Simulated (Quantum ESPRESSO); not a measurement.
# Infrared lines of LuSb

LuSb (space group F4̄3m, No. 216), a = 6.748 Å. The modes were computed with PBEsol in Quantum ESPRESSO (a plane-wave cutoff of 1361 eV and 6 × 6 × 6 k-points), at the computed lattice constants. Each line is drawn with a width of 4 cm⁻¹, chosen for the plot; the lines are those of transverse modes, and the longitudinal ones of polar modes lie higher.

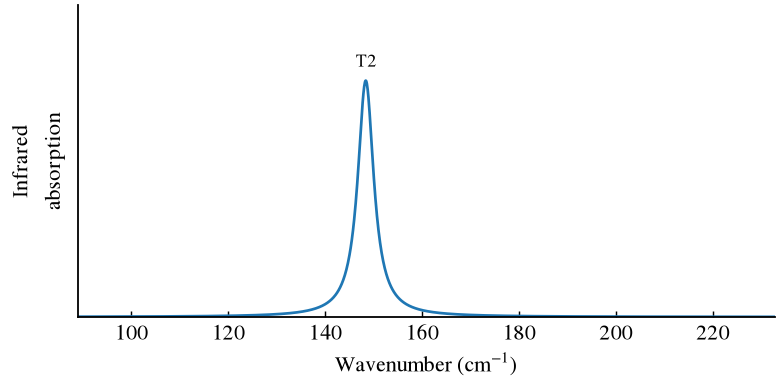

With two atoms in the primitive cell there are 3 optical modes. The two transverse ones lie at 148.4 cm⁻¹; the longitudinal one is lifted by its electric field.

This is a hypothetical crystal: its structure was drawn up for calculations, not measured.

Wall times in the study that this comes from, which may hold more runs than are used here (PBEsol, LuSb, 2 atoms, k-mesh 6×6×6, cutoff 100 Ry), on shared hosts:

| program | run | hardware | wall time |
| --- | --- | --- | --- |
| Quantum ESPRESSO's pw.x | SCF | 4 MPI ranks of Arm Neoverse V1 | 26 s |
| Quantum ESPRESSO's ph.x | phonons by linear response | 4 MPI ranks of Arm Neoverse V1 | 16 min |
| Quantum ESPRESSO's dynmat.x | zone-centre modes, IR and Raman | 1 thread of Arm Neoverse V1 | 0.46 s |

Each time is that of one step. Some steps read the files of earlier runs, which need not all be listed here.

[This study's Quantum ESPRESSO runs used version 7.5.]
